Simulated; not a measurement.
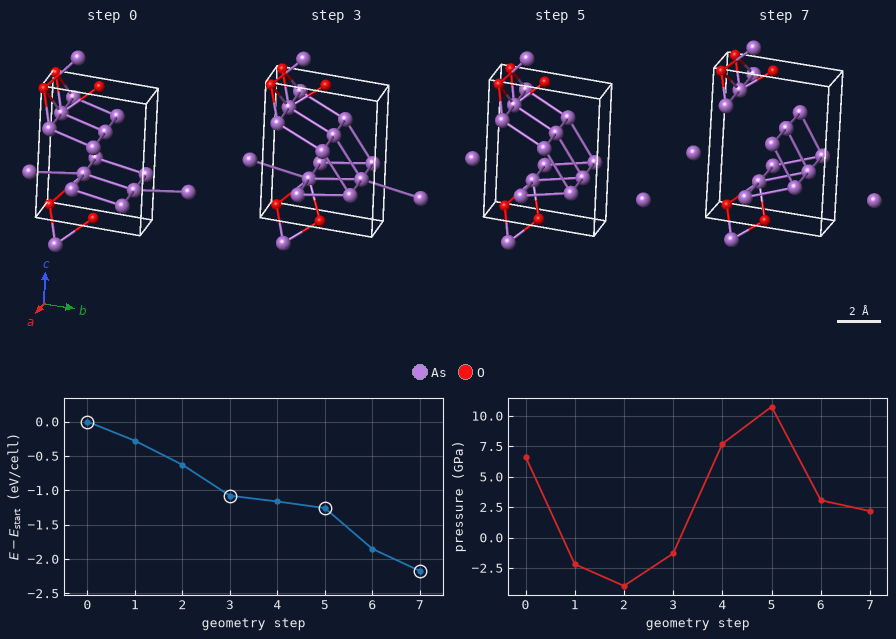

Frames of a relaxation of solid As2O (built on the cadmium chloride_166 type) (coarse preliminary run), marked on the history of the run. Style: ball-and-stick. Shown: the cell of the calculation, slightly off an axis.

Method: DFT PBE, scalar-relativistic, plane waves, PAW.

Input
```yaml
crystal:
  lattice:
    - [1.4526007626, 2.4910053209, -0.0088579037]
    - [-4.3454999492, 2.4839025625, 0.0296063997]
    - [-0.0406312452, -1.6577301918, 5.9227536906]
  atoms:
    - { symbol: As, position: [0.1629101139, 0.3516658307, 0.2800840418] }
    - { symbol: As, position: [0.5749899402, 0.8792329853, 0.2780006621] }
    - { symbol: As, position: [0.4276775039, 0.1401508496, 0.7434456806] }
    - { symbol: As, position: [0.8570611589, 0.6104672106, 0.7166831402] }
    - { symbol: O, position: [-0.0372366548, 0.0202795641, -0.0225312518] }
    - { symbol: O, position: [0.514597938, 0.4982035597, 1.0043177271] }
basis:
  ecutwfc: 420
kpoints:
  mp_grid: { grid: [8, 6, 8] }
hamiltonian:
  xc: pbe
scf:
  occupations: { method: gaussian, width: 0.1 }
output:
  forces: true
  stress: true
  eigenvalues: true
relax:
  adjacent_minimum: "off"
  f_tol: 0.015
  max_steps: 120
  cell: { stress_tol: 0.15 }
```

Run as
```bash
dft run input.yaml --threads 1 --pin off --max-ram 2560MiB --backend cpu --events-out ev --progress --plain --runs-dir out
```

Describe the path.

The run was cut off at its time limit before the relaxation converged, so the last structure is only a point on the way. The energy falls by 2.174 eV per cell of the calculation in 7 geometry steps. The largest force component goes from 0.96 to 0.77 eV/Å. The pressure goes from 6.66 to 2.17 GPa. As2 moves most relative to the cell: 0.72 Å along [0 −2 3]. By element the largest moves are As 0.72 Å, O 0.26 Å. The drawn cell changes as follows: a 2.884 → 2.795 Å (−3.1 %), b 5.005 → 5.477 Å (+9.4 %), c 6.151 → 7.002 Å (+13.8 %), α 97.0° → 95.8°, β 103.8° → 103.0°, γ 90.5° → 94.5°; the volume changes by +20.9 %. Some distances before and after: As1–As3 3.088 → 4.391 Å, As1–As2 2.895 → 3.851 Å, As2–O5 2.542 → 3.471 Å, As2–O5 (another image) 2.411 → 3.268 Å. New near contacts form: As1–O6 (2.36 → 1.91 Å), As2–As4 (3.10 → 2.38 Å). Bond angles that change, for instance: As2–As1–O5 125.9° → 157.6°, As1–As1–As2 66.1° → 82.2°, As1–As1–As2 113.9° → 97.8°. The space group stays P1 (No. 1). The run took 12 min on 1 thread of Arm Neoverse V2, with other jobs on the host, peak memory 0.73 GiB. From step 0 to 3: As2 moves most (0.53 Å), volume +12.6 %, energy −1.078 eV per cell of the calculation. From step 3 to 5: O atoms move most (0.21 Å), volume −3.5 %, energy −0.180 eV per cell of the calculation. From step 5 to 7: As atoms move most (0.29 Å), volume +11.3 %, energy −0.915 eV per cell of the calculation.

| step | E − E(0), meV/atom | largest force component, eV/Å | pressure, GPa | volume, Å³/atom |
| --- | --- | --- | --- | --- |
| 0 | 0.00 | 0.9634 | 6.66 | 14.248 |
| 1 | -46.38 | 1.0836 | -2.19 | 15.530 |
| 2 | -104.72 | 1.2879 | -3.97 | 15.908 |
| 3 | -179.73 | 1.4753 | -1.31 | 16.040 |
| 4 | -193.72 | 2.8672 | 7.71 | 16.500 |
| 5 | -209.74 | 1.8774 | 10.75 | 15.482 |
| 6 | -308.65 | 0.4837 | 3.06 | 16.755 |
| 7 | -362.28 | 0.7692 | 2.17 | 17.225 |
